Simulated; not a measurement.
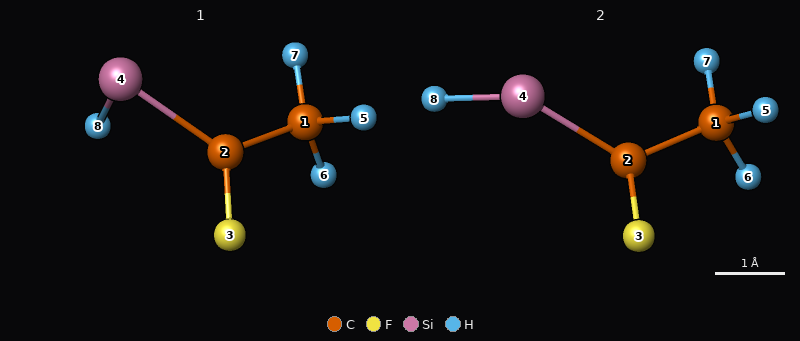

Two geometries of C₂H₄FSi (charge +1), drawn at one scale. One is the start of a relaxation, the other its converged end. Style: ball-and-stick. Shown at a tilt.

The calculation used RKS PBE0-D4/def2-TZVP. (force threshold 0.005 eV/Å; at most 200 steps)

Which of the two is the end point?

Answer. Structure 1 is the relaxed one. The energy falls by 51.4 kJ/mol in 19 accepted moves (21 points after the start). The largest force component goes from 1.2 to 0.0021 eV/Å. The line search rejected the trial steps at points 12, 20 of the run, counted from 0. The largest move after the best rigid fit is that of H8, 1.06 Å. By element the largest moves are H 1.06 Å, Si 0.38 Å, C 0.29 Å, F 0.13 Å. Among the contacts that change: Si4–H8 1.454 → 1.539 Å, C2–Si4 1.826 → 1.892 Å, C2–F3 1.330 → 1.286 Å, C1–C2 1.473 → 1.454 Å. Among the angles between lasting bonds that change: C2–Si4–H8 129.2° → 75.4°, F3–C2–Si4 113.8° → 119.4°, C2–C1–H5 112.2° → 107.2°. The run took 47 s on 2 threads of Intel Xeon Platinum 8488C, on a shared host.
